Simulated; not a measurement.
# Phonons of Zn (P6_3/mmc, 2 atoms in the cell) against volume

Aim: how do the optical modes of Zn (P6_3/mmc, 2 atoms in the cell) move with volume?

Main program and level: unnamed code; DFT LDA, scalar-relativistic, plane waves, PAW; PAW set soft_1.

The database entry behind the starting cell differs from later determinations by our own check (about 0.3 % long), so it need not match the best structure at ambient conditions.

## Step 1: The structure

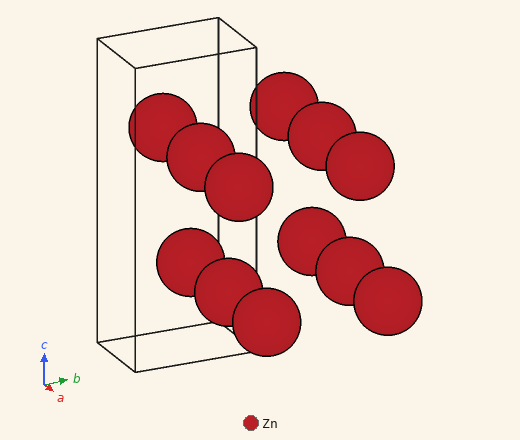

The cell as given, slightly off an axis (zinc red). 3×2×1 cells are drawn.

## Step 2: A rough relaxation first

A rough relaxation comes first, because large forces or stress need no tight tolerances yet.

input.yaml

```yaml
crystal:
  lattice:
    - [2.67, 0.0, 0.0]
    - [-1.335, 2.3122878281, 0.0]
    - [0.0, 0.0, 4.966]
  atoms:
    - { symbol: Zn, position: [0.33333333, 0.66666667, 0.25] }
    - { symbol: Zn, position: [0.66666667, 0.33333333, 0.75] }
kpoints:
  mp_grid: { grid: [9, 9, 4] }
hamiltonian:
  xc: lda
  pseudopotentials: { kind: paw, paw: { folder: soft_1 }, xc_functional: pbe }
scf:
  occupations: { method: gaussian, width: 0.1 }
output:
  forces: true
  stress: true
  eigenvalues: true
relax:
  adjacent_minimum: "off"
  f_tol: 0.05
  max_steps: 80
  cell: { stress_tol: 0.5 }
```

Launch:

```console
$ dft run input.yaml --threads 4 --pin off --max-ram 10240MiB --backend cpu --events-out ev --progress --plain --runs-dir out
```

Numbers of over 12 decimals in the logs are rounded to 6 here.

The program printed:

```text
The last accepted step is kept in <dir> (removed where the run ends without a failure and the disk answers)
Engine: dft, aarch64-unknown-linux-gnu
Pseudopotentials: kind: paw
Pseudopotential: Zn, paw, valence charge 12, recommended cutoff 420 eV (normal), soft_1/Zn.paw
Functional definition: SPW92
  exchange = slater_x
  correlation = pw_c
Crystal: 2 atoms, lattice volume = 30.659 Å³
[...]
--- Relaxed structure (4 steps of the walk, 3 accepted, 1 SCFs on fresh bases) ---
  F+E_penalty+E_count = -6492.49736512 eV   max|allowed force component| = 2.776e-16 eV/Å   (the final SCF, on the basis selected at the relaxed cell)
  cell:  # Å, volume = 26.9612 Å³
    - [2.596892, 0, 0]
    - [-1.298446, 2.248974, 0]
    - [0, 0, 4.616377]
  atoms:
    - { symbol: Zn, position: [0.333333, 0.666667, 0.250000] }
    - { symbol: Zn, position: [0.666667, 0.333333, 0.750000] }
[key lines of the parts left out:]
SCF converged after 6 iterations
Free energy (F): -6492.497365 eV
Fermi energy:    12.590174 eV
P = ⅓ Tr σ = -0.3264 GPa (-3.264 kbar)
```

Wall time 2.1 s (4 threads of Arm Neoverse V1, shared host); peak memory 0.29 GiB.

The steps of the relaxation:

```tsv
step	energy less that of the first step (eV)	largest force component (eV/Å)	pressure (GPa)	volume (Å³)
1	0.0000	0.0000	-8.97	30.66
2	-0.1227	0.0000	-2.78	27.71
3	-0.1211	0.0000	3.89	25.93
4	-0.1347	0.0000	-0.33	26.96
5*	-0.1335	0.0000	-0.33	26.96
```

Relaxation steps marked * repeat the geometry before them on a plane-wave basis chosen anew for their cell, so energy and pressure can jump there. Relaxation step 3 was tried and not accepted.

The run keeps the 24 symmetry operations that it works with, so distortions that break them were not tested.

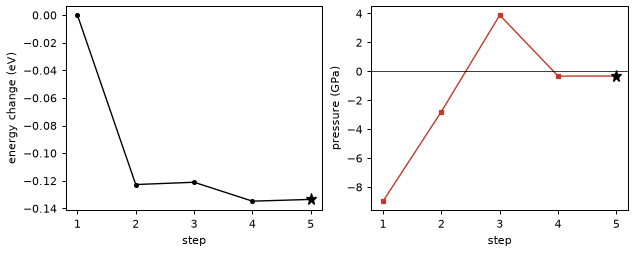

Energy and pressure along the relaxation. Stars mark steps on a basis chosen anew.

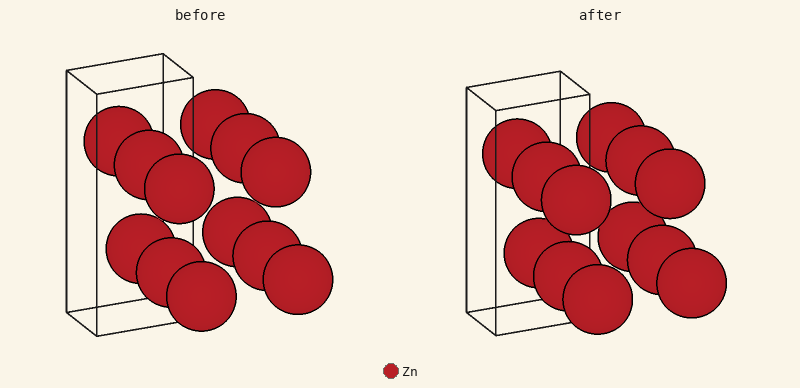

Before and after, at one scale.

```tsv
conventional cell, symmetrised	before	after	change
a (Å)	2.670	2.597	-2.7 %
b (Å)	2.670	2.597	-2.7 %
c (Å)	4.966	4.616	-7.0 %
volume (Å³/atom)	15.33	13.48	-12.1 %
```

The relaxed structure:

```xyz
2
Lattice="2.5969 0.0000 0.0000 -1.2984 2.2490 0.0000 0.0000 0.0000 4.6164" Properties=species:S:1:pos:R:3 pbc="T T T"
Zn    0.0000    1.4993    1.1541
Zn    1.2984    0.7497    3.4623
```

Numbers from this step:

```
pressure          : -0.3264 GPa
volume per atom   : 13.48 Å³
gap on the k-mesh : 0 eV
```

In this step the volume went from 15.33 to 13.48 Å³/atom.

## Step 3: Relaxation

Harmonic phonons are second derivatives at a point where the forces vanish, and they are wanted at zero stress, so atoms and cell are relaxed first.

input.yaml, the sections that differ from step 2:

```yaml
crystal:
  lattice:
    - [2.596891558, 0.0, 0.0]
    - [-1.298445779, 2.2489740601, 0.0]
    - [0.0, 0.0, 4.616376876]
  atoms:
    - { symbol: Zn, position: [0.3333333333, 0.6666666667, 0.25] }
    - { symbol: Zn, position: [0.6666666667, 0.3333333333, 0.75] }
kpoints:
  mp_grid: { grid: [18, 18, 10] }
output:
  forces: true
  stress: true
  eigenvalues: true
  write_density: true
  write_potential: true
  elf: true
  volumetric_format: npy
relax:
  adjacent_minimum: "off"
  f_tol: 0.005
  max_steps: 80
  cell: { stress_tol: 0.05 }
# hamiltonian, scf: as in step 2
```

The program printed:

```text
[...]
Crystal: 2 atoms, lattice volume = 26.961 Å³
Basis set: ecut = 420 eV, 537 PW (Γ)
Bands: 16, of which v1, the nominal top of the filled ones, is band 12 counted from 1 (11 counted from 0)
Symmetry: 24 space group operations
[...]
k-points: 222 of 3240
[...]
SCF iter   1: F=—  HF=-6492.847494 eV  |F-HF|=—  |Δ(HF+E_count)|=         —  Δρ=7.36e-2  dr2=1.06e0  ethr=3.10e-3  ⟨swp⟩=5.9  Hψ=21332  notcnv=0
[...]
SCF iter   7: F=-6492.517365 eV  HF=-6492.517365 eV  |F-HF|=3.96e-10  |Δ(HF+E_count)|=   1.17e-7  Δρ=2.57e-6  dr2=8.17e-10  ethr=4.17e-10  ⟨swp⟩=10.2  Hψ=27584  notcnv=0
SCF 1 converged in 7 iterations: F = -6492.517365 eV  dr2 = 8.17e-10
[...]
relax step   1: F+E_penalty+E_count = -6492.51736492 eV  Δ(F+E_penalty+E_count) = +0.000e0 eV  max|allowed force component| = 2.961e-16 eV/Å  Δτ_max = 0.0000 Å  P = -0.274 GPa  Ω = 26.961 Å³  (7 SCF iters, dr2 threshold 1.00e-7 eV, accepted)
Crystal: 2 atoms, lattice volume = 26.942 Å³
[...]
SCF iter   4: F=-6492.517904 eV  HF=-6492.517904 eV  |F-HF|=7.28e-11  |Δ(HF+E_count)|=   2.77e-7  Δρ=7.73e-6  dr2=6.11e-9  ethr=8.33e-10  ⟨swp⟩=7.1  Hψ=24742  notcnv=0
SCF 2 converged in 4 iterations: F = -6492.517904 eV  dr2 = 6.11e-9
relax step   2: F+E_penalty+E_count = -6492.51790405 eV  Δ(F+E_penalty+E_count) = -5.391e-4 eV  max|allowed force component| = 1.850e-16 eV/Å  Δτ_max = 0.0000 Å  P = -0.113 GPa  Ω = 26.942 Å³  energy of the carried Pulay correction = +1.335e-5 eV  (4 SCF iters, dr2 threshold 2.00e-7 eV, accepted)
Crystal: 2 atoms, lattice volume = 26.959 Å³
[...]
SCF iter   4: F=-6492.518753 eV  HF=-6492.518753 eV  |F-HF|=7.14e-9  |Δ(HF+E_count)|=   1.03e-7  Δρ=1.15e-5  dr2=1.43e-8  ethr=8.33e-10  ⟨swp⟩=9.3  Hψ=28869  notcnv=0
SCF 3 converged in 4 iterations: F = -6492.518753 eV  dr2 = 1.43e-8
relax step   3: F+E_penalty+E_count = -6492.51875291 eV  Δ(F+E_penalty+E_count) = -8.489e-4 eV  max|allowed force component| = 9.252e-18 eV/Å  Δτ_max = 0.0000 Å  P = -0.063 GPa  Ω = 26.959 Å³  energy of the carried Pulay correction = +1.486e-5 eV  (4 SCF iters, dr2 threshold 2.00e-7 eV, accepted)
[...]
relax step   4: F+E_penalty+E_count = -6492.52366070 eV  Δ(F+E_penalty+E_count) = -4.908e-3 eV  max|allowed force component| = 3.053e-16 eV/Å  Δτ_max = 0.0000 Å  P = +0.212 GPa  Ω = 26.993 Å³  energy of the carried Pulay correction = +3.169e-5 eV  (4 SCF iters, dr2 threshold 2.00e-7 eV, accepted)
[...]
relax step   5: F+E_penalty+E_count = -6492.53147456 eV  Δ(F+E_penalty+E_count) = -7.814e-3 eV  max|allowed force component| = 6.476e-17 eV/Å  Δτ_max = 0.0000 Å  P = +1.245 GPa  Ω = 27.078 Å³  energy of the carried Pulay correction = +8.185e-5 eV  (5 SCF iters, dr2 threshold 2.00e-7 eV, accepted)
[...]
relax step   6: F+E_penalty+E_count = -6492.53145963 eV  Δ(F+E_penalty+E_count) = +1.493e-5 eV  max|allowed force component| = 9.252e-17 eV/Å  Δτ_max = 0.0000 Å  P = -1.193 GPa  Ω = 27.663 Å³  energy of the carried Pulay correction = -1.504e-4 eV  (5 SCF iters, dr2 threshold 2.00e-7 eV, accepted)
[...]
relax step   7: F+E_penalty+E_count = -6492.53278438 eV  Δ(F+E_penalty+E_count) = -1.325e-3 eV  max|allowed force component| = 1.110e-16 eV/Å  Δτ_max = 0.0000 Å  P = -0.008 GPa  Ω = 27.326 Å³  energy of the carried Pulay correction = -2.655e-5 eV  (5 SCF iters, dr2 threshold 2.00e-7 eV, accepted)
[...]
relax step   8: F+E_penalty+E_count = -6492.53279310 eV  Δ(F+E_penalty+E_count) = -8.724e-6 eV  max|allowed force component| = 4.626e-17 eV/Å  Δτ_max = 0.0000 Å  P = +0.004 GPa  Ω = 27.336 Å³  energy of the carried Pulay correction = -2.776e-5 eV  (4 SCF iters, dr2 threshold 1.91e-8 eV, accepted)
[...]
SCF iter   5: F=-6492.532770 eV  HF=-6492.532770 eV  |F-HF|=5.46e-12  |Δ(HF+E_count)|=  7.28e-11  Δρ=4.98e-7  dr2=1.40e-11  ethr=1.00e-12  ⟨swp⟩=6.5  Hψ=18735  notcnv=0
SCF 9 converged in 5 iterations: F = -6492.532770 eV  dr2 = 1.40e-11
relax step   9: F+E_penalty+E_count = -6492.53276993 eV  Δ(F+E_penalty+E_count) = +2.317e-5 eV  max|allowed force component| = 3.701e-17 eV/Å  Δτ_max = 0.0000 Å  P = +0.012 GPa  Ω = 27.336 Å³  stress off target by 2.23e-2 GPa  SCF on the basis re-selected at this cell (its energy is not comparable with the rows above)  (5 SCF iters)
[...]
SCF converged after 5 iterations
Free energy (F): -6492.532770 eV
[...]
Internal energy: -6492.531672 eV  (E = F + TS)
E sigma→0 (E₀):  -6492.532221 eV
Entropy (-TS):   -0.001098 eV (-0.549 meV/atom)
Fermi energy:    12.242334 eV
[...]
--- Stress (GPa, compression-positive) ---
        0.022285       0.000000       0.000000
        0.000000       0.022285      -0.000000
        0.000000      -0.000000      -0.009514
  P = ⅓ Tr σ = 0.0117 GPa (0.117 kbar)
--- Band table (eV; the first three rows and the last of 222) ---
  k-point 0: bands = [... 8 lower, 4.7361, 4.9634, 4.9634, 7.9892, 8.9824, 25.8204, 29.8160, 31.4303]
  k-point 1: bands = [... 8 lower, 4.7435, 4.9593, 4.9593, 7.1428, 9.9698, 24.7216, 30.9544, 31.4942]
  k-point 2: bands = [... 8 lower, 4.7643, 4.9471, 4.9471, 6.0937, 11.4493, 22.7502, 31.6828, 31.6828]
  k-point 221: bands = [... 8 lower, 4.9389, 4.9389, 13.3250, 13.3250, 14.2192, 14.2192, 14.9235, 14.9235]
--- Relaxed structure (8 steps of the walk, 8 accepted, 1 SCFs on fresh bases) ---
[...]
cell:  # Å, volume = 27.3364 Å³
    - [2.550797, 0, 0]
    - [-1.275399, 2.209055, 1.3791185841133416e-18]
    - [0, 2.830860192614977e-18, 4.851305]
  atoms:
    - { symbol: Zn, position: [0.333333, 0.666667, 0.25] }
    - { symbol: Zn, position: [0.666667, 0.333333, 0.750000] }
```

Wall time 14 s (4 threads); peak memory 0.39 GiB; 54 s of CPU time.

Step by step:

```tsv
step	energy less that of the first step (eV)	largest force component (eV/Å)	pressure (GPa)	volume (Å³)
1	0.0000	0.0000	-0.27	26.96
2	-0.0005	0.0000	-0.11	26.94
3	-0.0014	0.0000	-0.06	26.96
4	-0.0063	0.0000	0.21	26.99
5	-0.0141	0.0000	1.25	27.08
6	-0.0141	0.0000	-1.19	27.66
7	-0.0154	0.0000	-0.01	27.33
8	-0.0154	0.0000	0.00	27.34
9*	-0.0154	0.0000	0.01	27.34
```

Relaxation steps marked * repeat the geometry before them on a plane-wave basis chosen anew for their cell, so energy and pressure can jump there.

Forces are held to the 24 operations that the run works with; a distortion that breaks them can't arise in this run.

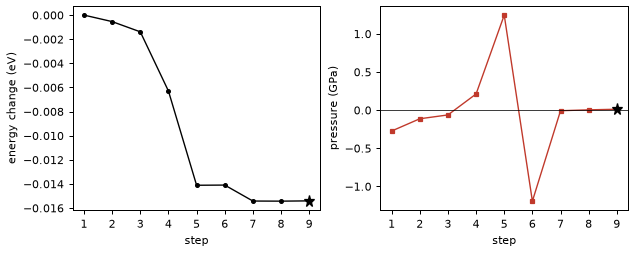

Energy and pressure along the relaxation. Stars mark steps on a basis chosen anew.

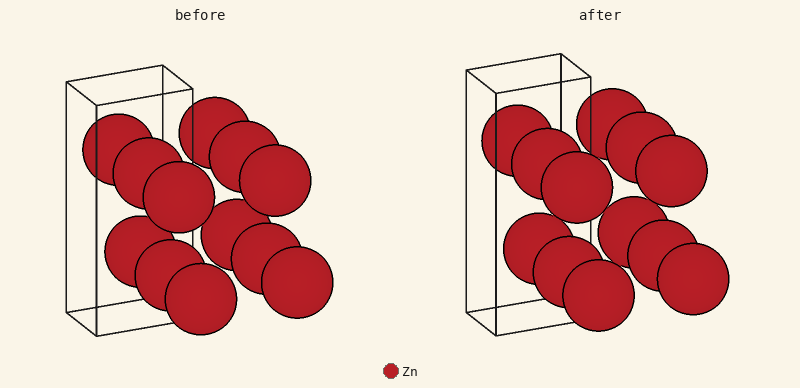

The structure before and after the relaxation, drawn at the same scale.

```tsv
conventional cell, symmetrised	before	after	change
a (Å)	2.597	2.551	-1.8 %
b (Å)	2.597	2.551	-1.8 %
c (Å)	4.616	4.851	+5.1 %
volume (Å³/atom)	13.48	13.67	+1.4 %
```

Final coordinates:

```xyz
2
Lattice="2.5508 0.0000 0.0000 -1.2754 2.2091 0.0000 0.0000 0.0000 4.8513" Properties=species:S:1:pos:R:3 pbc="T T T"
Zn    0.0000    1.4727    1.2128
Zn    1.2754    0.7364    3.6385
```

This step gave:

```
pressure        : 0.01169 GPa
volume per atom : 13.67 Å³
```

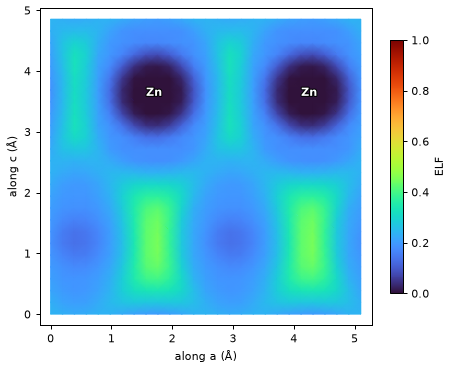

ELF in the ac plane at fractional y = 0.333, with atoms of Zn within 0.2 Å of it. It is the smooth field of the valence electrons, not physical close to the nuclei.

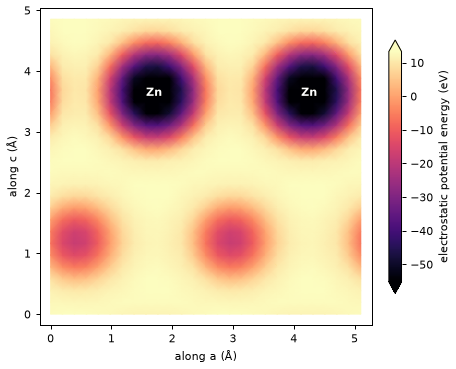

Electrostatic potential energy in the ac plane at fractional y = 0.333, with atoms of Zn within 0.2 Å of it. With pseudopotentials it is smooth inside the atoms' cores, unlike the true potential.

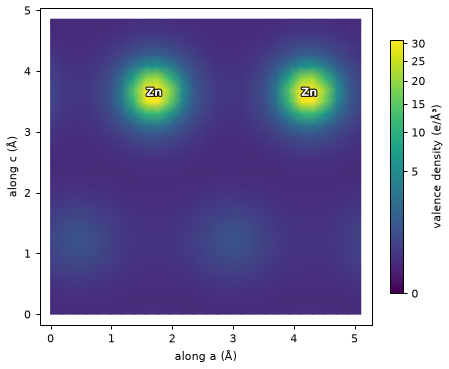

Valence density in the ac plane at fractional y = 0.333, with atoms of Zn within 0.2 Å of it. It is the smooth field of the valence electrons, not physical close to the nuclei. The colour scale is stretched toward low values.

In this step the volume went from 13.48 to 13.67 Å³/atom.

## Step 4: Tight relaxation

Phonons need small forces and stress, so the relaxation is finished with tight tolerances on 18×18×10 k points.

input.yaml, the sections that differ from step 3:

```yaml
crystal:
  lattice:
    - [2.5507972409, 0.0, 0.0]
    - [-1.2753986205, 2.2090552106, 0.0]
    - [0.0, 0.0, 4.8513053932]
  atoms:
    - { symbol: Zn, position: [0.3333333333, 0.6666666667, 0.25] }
    - { symbol: Zn, position: [0.6666666667, 0.3333333333, 0.75] }
scf:
  occupations: { method: methfessel_paxton, width: 0.2 }
relax:
  adjacent_minimum: "off"
  f_tol: 0.001
  max_steps: 60
  cell: { stress_tol: 0.01 }
# kpoints, hamiltonian, output: as in step 3
```

The program printed:

```text
[...]
Crystal: 2 atoms, lattice volume = 27.336 Å³
Basis set: ecut = 420 eV, 527 PW (Γ)
Bands: 16, of which v1, the nominal top of the filled ones, is band 12 counted from 1 (11 counted from 0)
Symmetry: 24 space group operations
[...]
k-points: 222 of 3240
[...]
k-point 221: bands = [... 8 lower, 4.9333, 4.9333, 13.3245, 13.3245, 14.2162, 14.2162, 14.9224, 14.9224]
--- Relaxed structure (3 steps of the walk, 3 accepted, 1 SCFs on fresh bases) ---
[...]
cell:  # Å, volume = 27.3452 Å³
    - [2.550326, 2.886215203820872e-11, 0.0]
    - [-1.275163, 2.208647, 0.0]
    - [0.0, 0.0, 4.854661]
  atoms:
    - { symbol: Zn, position: [0.333333, 0.666667, 0.250000] }
    - { symbol: Zn, position: [0.666667, 0.333333, 0.750000] }
[key lines of the parts left out:]
SCF converged after 5 iterations
Free energy (F): -6492.532180 eV
Fermi energy:    12.238050 eV
P = ⅓ Tr σ = 0.0067 GPa (0.067 kbar)
```

The job ended after 6.5 s (4 threads; peak memory 0.39 GiB).

Little changed from the start: no atom moved by 0.005 Å and no cell edge by 0.1 %.

This step gave:

```yaml
pressure: 0.006687 GPa
```

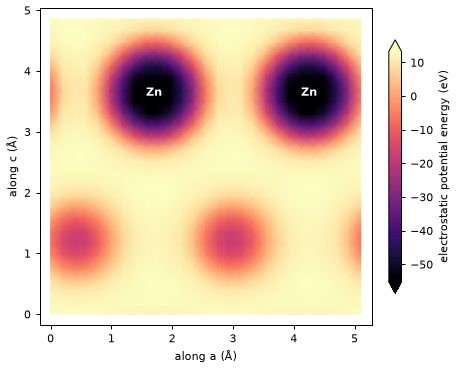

Electrostatic potential energy in the ac plane at fractional y = 0.333, with atoms of Zn within 0.2 Å of it. With pseudopotentials it is smooth inside the atoms' cores, unlike the true potential.

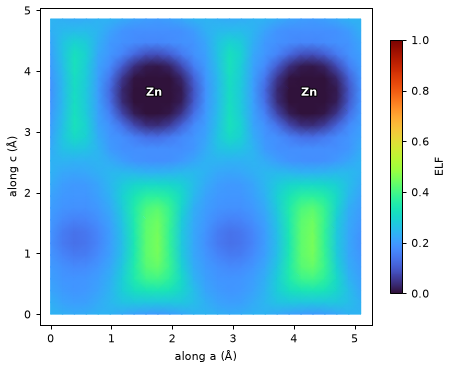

ELF in the ac plane at fractional y = 0.333, with atoms of Zn within 0.2 Å of it. It is the smooth field of the valence electrons, not physical close to the nuclei.

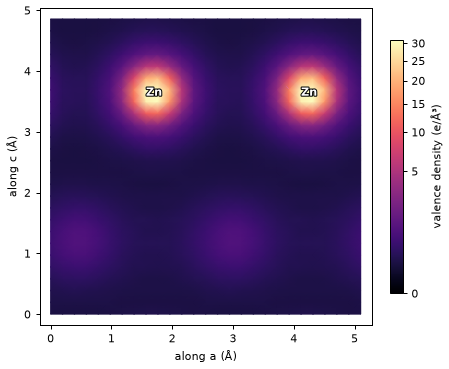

Valence density in the ac plane at fractional y = 0.333, with atoms of Zn within 0.2 Å of it. It is the smooth field of the valence electrons, not physical close to the nuclei. The colour scale is stretched toward low values.

The forces vanish by symmetry and the pressure is 0.007 GPa, within the tolerances set. The cell now holds 13.67 Å³/atom.

[end of part 1 of 2]

[Logs are printed without paths, hosts, clocks, repeated set-up lines and the standing remarks that a program may print on its own settings, such as how far it seeks lower states.]

[Hosts, paths, dates, database ids (printed as entryN), source tags and the programs' standing remarks are cut or masked in the printed files.]
